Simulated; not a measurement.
## Si2H4F2: frequency calculation

- system: Si2H4F2, SMILES F[SiH](F)[SiH3]
- method: HF/6-31G*, RHF

The geometry was optimised with HF/6-31G*. Figures and captions count atoms from 1; the log counts them from 0 in places.

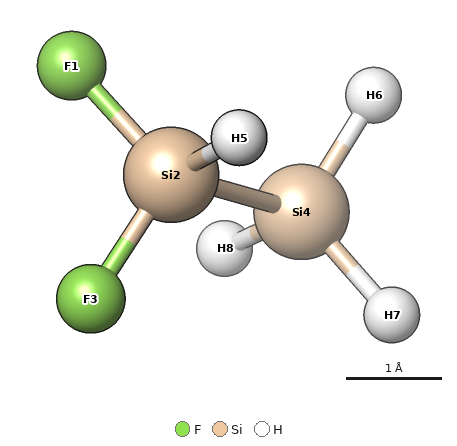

The structure (ball-and-stick view, seen at a tilt; atoms are numbered from 1 in the order of the input). Bond lengths as drawn: F–Si 1.59 Å, H–Si 1.47 to 1.48 Å and Si–Si 2.34 Å.

## Input file
```yaml
crystal:
  periodic: [false, false, false]
  atoms:
    - symbol: F
      position_ang: [0.982611, -1.051169, 1.727112]
    - symbol: Si
      position_ang: [1.062632, -0.325043, 0.314845]
    - symbol: F
      position_ang: [1.626610, -1.395595, -0.716661]
    - symbol: Si
      position_ang: [-1.071902, 0.371732, -0.345869]
    - symbol: H
      position_ang: [2.053652, 0.752670, 0.424112]
    - symbol: H
      position_ang: [-1.588813, 1.347084, 0.634913]
    - symbol: H
      position_ang: [-0.981817, 1.022623, -1.668241]
    - symbol: H
      position_ang: [-1.990873, -0.779302, -0.425911]
basis:
  gaussian:
    orbitals: "6-31G*"
hamiltonian:
  xc: hf
phonons:
  temperatures:
    t_min: 298.15
    t_max: 298.15
    t_step: 1
```

Hardware: 1 thread of Arm Neoverse V1, 24 GiB of memory available, shared host.

Command:
```bash
dft run input.yaml --threads 1 --pin off --max-ram 3480MiB --events-out events.jsonl --progress --plain --runs-dir runs
```

## Log
```
Functional definition: HF
  name "HF"
  exchange = exact_x
  correlation = 0
753 factors; integrals over basis functions are off by at most 6.6e-4 eV
mean field evaluation 1: about -21199.4951 eV, gradient 3.3e1 eV
mean field evaluation 2: about -21199.5548 eV, gradient 3.3e1 eV
mean field evaluation 4: about -21201.9426 eV, gradient 2.3e0 eV
mean field evaluation 8: about -21201.9722 eV, gradient 7.7e-2 eV
mean field -21201.97223779 eV, -779.1581085260 hartree, gradient 2.6e-5 eV, S^2 0.000000; 0 other end points of the search recorded, 0 dependent functions left out
the calculation of the forces begins
reference -21201.97223779 eV, -779.1581085260 hartree; 25, 25 occupied and 51, 51 virtual orbitals, 753 factors
these checks for a lower state are left out or cut short: stability, starts, cluster_reference, orbital_swaps, neighbouring_geometries, increment
753 factors; integrals over basis functions are off by at most 6.6e-4 eV
mean field evaluation 16: about -21201.9722 eV, gradient 1.0e-4 eV
mean field -21201.97222913 eV, -779.1581082074 hartree, gradient 1.8e-6 eV, S^2 0.000000; 0 other end points of the search recorded, 0 dependent functions left out
[... from here on the field's lines of each further geometry are left out, up to the last ...]
the calculation of the forces begins
reference -21201.97223064 eV, -779.1581082630 hartree; 25, 25 occupied and 51, 51 virtual orbitals, 753 factors
these checks for a lower state are left out or cut short: stability, starts, cluster_reference, orbital_swaps, neighbouring_geometries, increment
753 factors; integrals over basis functions are off by at most 6.6e-4 eV
mean field -21201.97223082 eV, -779.1581082698 hartree, gradient 2.5e-6 eV, S^2 0.000000; 0 other end points of the search recorded, 0 dependent functions left out
the calculation of the forces begins
reference -21201.97223082 eV, -779.1581082698 hartree; 25, 25 occupied and 51, 51 virtual orbitals, 753 factors
Total energy: -21201.97223779 eV, -779.1581085260 hartree
Atom 0 at     0.982611    -1.051169     1.727112 Å, force     0.000084     0.000079     0.000156 eV/Å
Atom 1 at     1.062632    -0.325043     0.314845 Å, force    -0.000423     0.000422    -0.000145 eV/Å
Atom 2 at     1.626610    -1.395595    -0.716661 Å, force     0.000175     0.000019    -0.000136 eV/Å
Atom 3 at    -1.071902     0.371732    -0.345869 Å, force     0.000455    -0.000335     0.000173 eV/Å
Atom 4 at     2.053652     0.752670     0.424112 Å, force    -0.000183    -0.000318    -0.000000 eV/Å
Atom 5 at    -1.588813     1.347084     0.634913 Å, force     0.000083     0.000149    -0.000042 eV/Å
Atom 6 at    -0.981817     1.022623    -1.668241 Å, force     0.000065     0.000156     0.000033 eV/Å
Atom 7 at    -1.990873    -0.779302    -0.425911 Å, force    -0.000256    -0.000172    -0.000039 eV/Å
Dipole moment:    -0.148945     0.340024    -0.087175 e Å
Vibrations: 97.37 161.72 225.23 338.13 465.18 577.03 602.03 901.49 916.17 923.03 1008.74 1022.58 1027.41 1033.69 2378.00 2378.65 2387.11 2437.44 cm⁻¹, zero-point energy 1.170474 eV
```

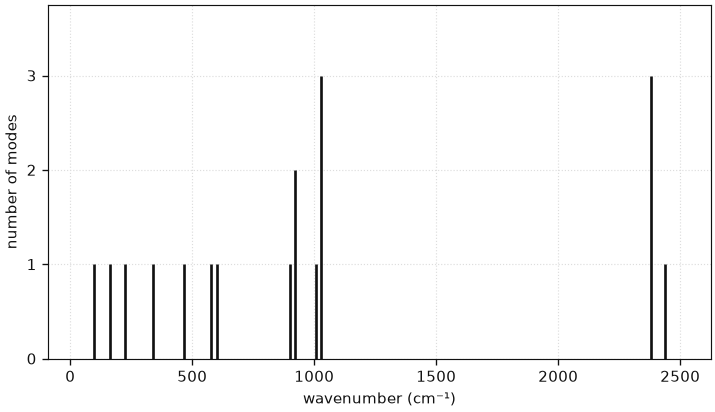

Harmonic vibrational wavenumbers from the force constants; neighbouring modes closer than 11 cm⁻¹ are counted in one stick. 18 modes from 97 to 2437 cm⁻¹, none imaginary.

## Summary

| quantity | value |
| --- | --- |
| outcome | converged |
| total energy | −779.158109 hartree |
| basis functions | 76 |
| largest force | 0.001 eV/Å |
| zero-point energy | 0.043014 hartree |
| dipole moment | 1.83 D |
| wavenumbers, lowest and highest | 97 and 2437 cm⁻¹ |
| wall time | 50 s |
| peak memory | 0.13 GiB |
